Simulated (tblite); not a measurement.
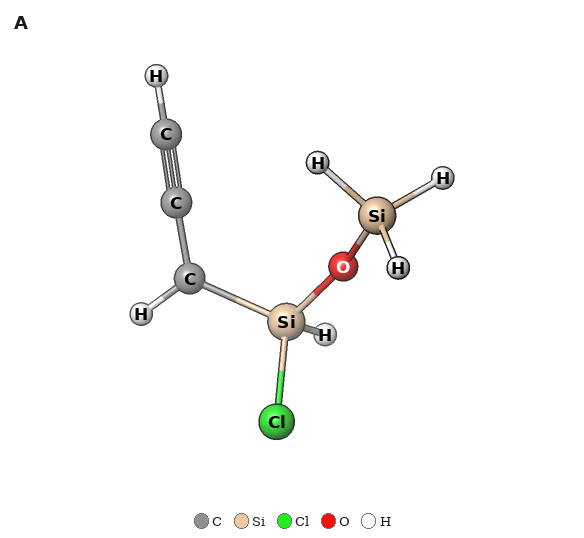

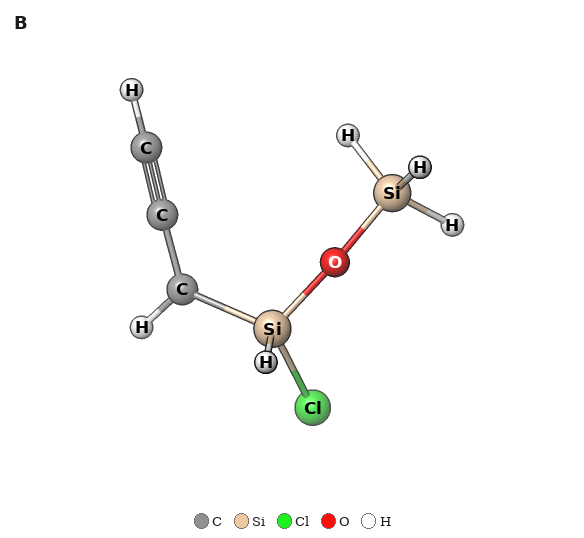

Atoms fade into the background with distance from the viewer. The species is neutral and a spin doublet. The computed structure is the end point of a GFN2-xTB optimisation. A GFN2-xTB frequency run at this geometry shows a minimum.

### Can A be turned into B by a rotation alone?

No. They are enantiomers, mirror images that no rotation superimposes: A is C#C[CH][Si@H](Cl)O[SiH3] (S), B is C#C[CH][Si@@H](Cl)O[SiH3] (R). Their energies are equal.

The GFN2-xTB harmonic vibrations run behind this (13 atoms in its input) needed 0.54 s of wall time on one thread of Arm Neoverse V1, with a peak memory of 0.17 GiB. The host was shared with other jobs, which can slow a run.
